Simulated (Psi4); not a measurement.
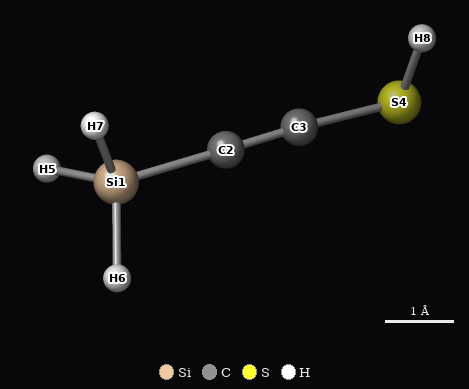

**Figure 1.** The structure as given in the input (ball-and-stick view, seen at a tilt; atoms are numbered from 1 in the order of the input). Bond lengths as drawn: C–C 1.21 Å, C–S 1.68 Å, C–Si 1.82 Å, H–S 1.35 Å and H–Si 1.48 Å.

**Single-point calculation of C$_{2}$H$_{4}$SSi**

- system: C$_{2}$H$_{4}$SSi, SMILES [SiH3]C#CS
- method: B3LYP/def2-SVPD, RKS (Psi4 1.11)

The geometry comes from this level: PBE0-D4/def2-TZVP.

## Input (run.py)
```python
import psi4

psi4.set_memory(1600000000)
psi4.set_num_threads(1)
psi4.set_output_file('output.dat', False)

m = psi4.geometry("""
0 1
Si    -0.315300     1.472200    -0.615100
C     -0.112800    -0.194000     0.079300
C      0.040500    -1.305700     0.541200
S      0.116100    -2.848300     1.189600
H     -1.151000     1.412300    -1.840200
H     -0.967800     2.361000     0.378600
H      1.025200     2.010600    -0.955600
H      1.457300    -2.965300     1.166400
symmetry c1
""")

psi4.set_options(dict(basis='def2-SVPD', reference='rks', scf_type='df', guess='huckel'))

E = psi4.energy('B3LYP')
print(f'B3LYP energy: {E:.10f} Eh')
```

Launched with:
```bash
python run.py
```

## The program's output
```
Psi4 1.11 release

   => Loading Basis Set <=

    Name: DEF2-SVPD
    Role: ORBITAL
    Keyword: BASIS

         ---------------------------------------------------------
                                   SCF
                              RKS Reference
                        1 Threads,   1525 MiB Core
         ---------------------------------------------------------

  ==> Geometry <==

    Molecular point group: c1
    Full point group: C1

    Geometry (in Angstrom), charge = 0, multiplicity = 1:

       Center              X                  Y                   Z               Mass
    ------------   -----------------  -----------------  -----------------  -----------------
         SI          -0.251533206221     2.211390080553    -0.922109426781    27.976926534650
         C           -0.049033206221     0.545190080553    -0.227709426781    12.000000000000
         C            0.104266793779    -0.566509919447     0.234190573219    12.000000000000
         S            0.179866793779    -2.109109919447     0.882590573219    31.972071174400
         H           -1.087233206221     2.151490080553    -2.147209426781     1.007825032230
         H           -0.904033206221     3.100190080553     0.071590573219     1.007825032230
         H            1.088966793779     2.749790080553    -1.262609426781     1.007825032230
         H            1.521066793779    -2.226109919447     0.859390573219     1.007825032230

  Running in c1 symmetry.

  Rotational constants: A =      2.20025  B =      0.04505  C =      0.04484 [cm^-1]
  Rotational constants: A =  65961.69912  B =   1350.58382  C =   1344.26387 [MHz]
  Nuclear repulsion =  164.721086815611926

  Charge       = 0
  Multiplicity = 1
  Electrons    = 46
  Nalpha       = 23
  Nbeta        = 23

  ==> Algorithm <==

  SCF Algorithm Type is DF.
  DIIS enabled.
  MOM disabled.
  Fractional occupation disabled.
  Guess Type is HUCKEL.
  Energy threshold   = 1.00e-06
  Density threshold  = 1.00e-06
  Integral threshold = 1.00e-12

  ==> Primary Basis <==

  Basis Set: DEF2-SVPD
    Blend: DEF2-SVPD
    Number of shells: 53
    Number of basis functions: 123
    Number of Cartesian functions: 131
    Spherical Harmonics?: true
    Max angular momentum: 2

  ==> DFT Potential <==

   => LibXC <=

    Version 7.1.2

   => Composite Functional: B3LYP <=

    B3LYP Hyb-GGA Exchange-Correlation Functional

    Deriv               =              1
    GGA                 =           TRUE
    Meta                =          FALSE

    Exchange Hybrid     =           TRUE
    MP2 Hybrid          =          FALSE

   => Exchange Functionals <=

    0.0800   Slater exchange
    0.7200         Becke 88

   => Exact (HF) Exchange <=

    0.2000               HF

   => Correlation Functionals <=

    0.1900   Vosko, Wilk & Nusair (VWN5_RPA)
    0.8100   Lee, Yang & Parr

   => LibXC Density Thresholds  <==

    XC_HYB_GGA_XC_B3LYP:  1.00E-15

   => Molecular Quadrature <=

    Radial Scheme          =       TREUTLER
    Pruning Scheme         =           NONE
    Nuclear Scheme         =       TREUTLER

    Blocking Scheme        =         OCTREE
    BS radius alpha        =              1
    Pruning alpha          =              1
    Radial Points          =             75
    Spherical Points       =            302
    Total Points           =         174341
    Total Blocks           =           1369
    Max Points             =            256
    Max Functions          =            121
    Weights Tolerance      =       1.00E-15

   => Loading Basis Set <=

    Name: (DEF2-SVPD AUX)
    Role: JKFIT
    Keyword: DF_BASIS_SCF

  ==> Integral Setup <==

  DFHelper Memory: AOs need 0.057 GiB; user supplied 0.611 GiB.
  SCF_SUBTYPE=INCORE selected. In-core MEM_DF algorithm will be used.
  Using in-core AOs.

  ==> MemDFJK: Density-Fitted J/K Matrices <==

    J tasked:                   Yes
    K tasked:                   Yes
    wK tasked:                   No
    Memory [MiB]:               625
    Algorithm:                 Core
    Schwarz Cutoff:           1E-12
    Mask sparsity (%):       3.5957
    Fitting Condition:        1E-10

   => Auxiliary Basis Set <=

  Basis Set: (DEF2-SVPD AUX)
    Blend: DEF2-UNIVERSAL-JKFIT
    Number of shells: 150
    Number of basis functions: 478
    Number of Cartesian functions: 568
    Spherical Harmonics?: true
    Max angular momentum: 4

  Cached 100.0% of DFT collocation blocks in 0.507 [GiB].

  Minimum eigenvalue in the overlap matrix is 2.2967942879E-05.
  Reciprocal condition number of the overlap matrix is 2.9296611549E-06.
    Using symmetric orthogonalization.

  ==> Pre-Iterations <==

   -------------------------------------------------------
    Irrep   Nso     Nmo     Nalpha   Nbeta   Ndocc  Nsocc
   -------------------------------------------------------
     A        123     123      23      23      23       0
   -------------------------------------------------------
    Total     123     123      23      23      23       0
   -------------------------------------------------------

  ==> Iterations <==

                           Total Energy        Delta E     RMS |[F,P]|

   @DF-RKS iter   1:  -765.00394887569598   -7.65004e+02   1.24015e-02 DIIS/ADIIS
   @DF-RKS iter   2:  -765.51456490558098   -5.10616e-01   7.37717e-03 DIIS/ADIIS
   @DF-RKS iter   3:  -765.75545117894296   -2.40886e-01   5.19778e-03 DIIS/ADIIS
   @DF-RKS iter   4:  -765.97111898787045   -2.15668e-01   2.07295e-03 DIIS/ADIIS
   @DF-RKS iter   5:  -765.99696748745816   -2.58485e-02   1.09736e-03 DIIS/ADIIS
   @DF-RKS iter   6:  -766.00725348875403   -1.02860e-02   1.28788e-04 DIIS/ADIIS
   @DF-RKS iter   7:  -766.00740143141377   -1.47943e-04   2.17659e-05 DIIS
   @DF-RKS iter   8:  -766.00740573768871   -4.30627e-06   6.14962e-06 DIIS
   @DF-RKS iter   9:  -766.00740613141500   -3.93726e-07   9.10441e-07 DIIS
  Energy and wave function converged.

  ==> Post-Iterations <==

   Electrons on quadrature grid:
      Ntotal   =   46.0000061355 ; deviation = 6.136e-06

    Orbital Energies [Eh]
    ---------------------

    Doubly Occupied:

       1A    -88.903664     2A    -66.132796     3A    -10.221803
       4A    -10.183519     5A     -7.992794     6A     -5.962409
       7A     -5.958460     8A     -5.952350     9A     -5.297502
      10A     -3.660048    11A     -3.659006    12A     -3.658900
      13A     -0.825329    14A     -0.726449    15A     -0.575065
      16A     -0.511436    17A     -0.420975    18A     -0.402431
      19A     -0.371300    20A     -0.364441    21A     -0.346084
      22A     -0.293529    23A     -0.250495

    Virtual:

      24A     -0.035986    25A     -0.006065    26A     -0.005689
      27A      0.011587    28A      0.021080    29A      0.028638
      30A      0.053796    31A      0.057712    32A      0.060944
      33A      0.067014    34A      0.078015    35A      0.099113
      36A      0.128114    37A      0.131508    38A      0.137816
      39A      0.143573    40A      0.153708    41A      0.153996
      42A      0.164930    43A      0.198260    44A      0.213793
      45A      0.224919    46A      0.226141    47A      0.242938
      48A      0.244857    49A      0.263766    50A      0.279981
      51A      0.280610    52A      0.283893    53A      0.290680
      54A      0.305149    55A      0.305656    56A      0.316523
      57A      0.326290    58A      0.326431    59A      0.353183
      60A      0.360921    61A      0.387731    62A      0.398045
      63A      0.415960    64A      0.433410    65A      0.455932
      66A      0.466482    67A      0.466902    68A      0.480672
      69A      0.513725    70A      0.531866    71A      0.553873
      72A      0.604871    73A      0.625721    74A      0.633968
      75A      0.654377    76A      0.658048    77A      0.717111
      78A      0.737666    79A      0.740171    80A      0.759621
      81A      0.780878    82A      0.789905    83A      0.798455
      84A      0.811124    85A      0.855958    86A      0.905854
      87A      0.942350    88A      0.980157    89A      0.994794
      90A      1.024712    91A      1.037651    92A      1.056875
      93A      1.076940    94A      1.084177    95A      1.135869
      96A      1.142303    97A      1.168850    98A      1.221987
      99A      1.249321   100A      1.439175   101A      1.563654
     102A      1.581017   103A      1.590327   104A      1.607334
     105A      1.667528   106A      1.677181   107A      1.688424
     108A      1.723873   109A      1.735917   110A      1.791077
     111A      1.809140   112A      1.889997   113A      1.901120
     114A      2.033461   115A      2.034099   116A      2.048184
     117A      2.222885   118A      2.259666   119A      2.262460
     120A      2.569658   121A      2.587593   122A      2.632669
     123A      3.247791

    Final Occupation by Irrep:
              A
    DOCC [    23 ]
    NA   [    23 ]
    NB   [    23 ]

  @DF-RKS Final Energy:  -766.00740613141500

   => Energetics <=

    Nuclear Repulsion Energy =            164.7210868156119261
    One-Electron Energy =               -1382.2493370442800824
    Two-Electron Energy =                 498.9969896034475596
    DFT Exchange-Correlation Energy =     -47.4761455061943849
    Empirical Dispersion Energy =           0.0000000000000000
    VV10 Nonlocal Energy =                  0.0000000000000000
    Total Energy =                       -766.0074061314149958

Computation Completed

Properties will be evaluated at   0.000000,   0.000000,   0.000000 [a0]

Properties computed using the SCF density matrix

 Multipole Moments:

 ------------------------------------------------------------------------------------
     Multipole            Electronic (a.u.)      Nuclear  (a.u.)        Total (a.u.)
 ------------------------------------------------------------------------------------

 L = 1.  Multiply by 2.5417464519 to convert [e a0] to [Debye]
 Dipole X            :         -0.2424945            0.5793381            0.3368436
 Dipole Y            :         -5.5960240            5.4067780           -0.1892460
 Dipole Z            :          2.3822203           -2.3206472            0.0615731
 Magnitude           :                                                    0.3912402

 ------------------------------------------------------------------------------------

	total time  =          7 seconds =       0.12 minutes
```

## Standard output
```
B3LYP energy: -766.0074061314 Eh
```

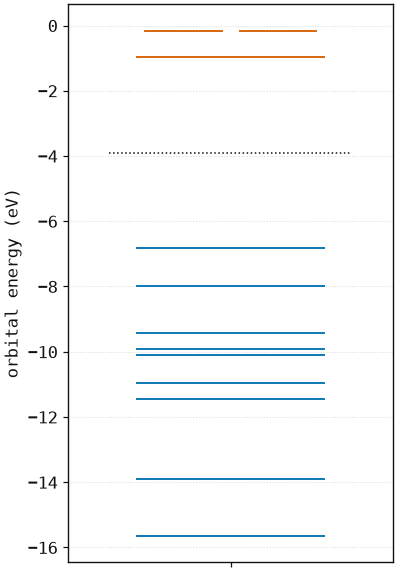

**Figure 2.** Orbital energies near the frontier; the dotted line parts filled from empty levels, and levels within 0.02 eV of each other stand side by side. Highest filled −6.82 eV, lowest empty −0.98 eV, 5.84 eV apart.

## Summary

```json
{"quantity": "outcome", "value": "converged"}
{"quantity": "total energy", "value": "−766.007406 hartree"}
{"quantity": "basis functions", "value": "123"}
{"quantity": "HOMO", "value": "−6.82 eV"}
{"quantity": "LUMO", "value": "−0.98 eV"}
{"quantity": "dipole moment", "value": "0.99 D"}
{"quantity": "hardware", "value": "1 thread of Intel Xeon @ 2.50GHz (Skylake/Cascade Lake), 16 GiB of memory available, shared host"}
{"quantity": "wall time", "value": "9 s"}
{"quantity": "peak memory", "value": "0.78 GiB"}
```
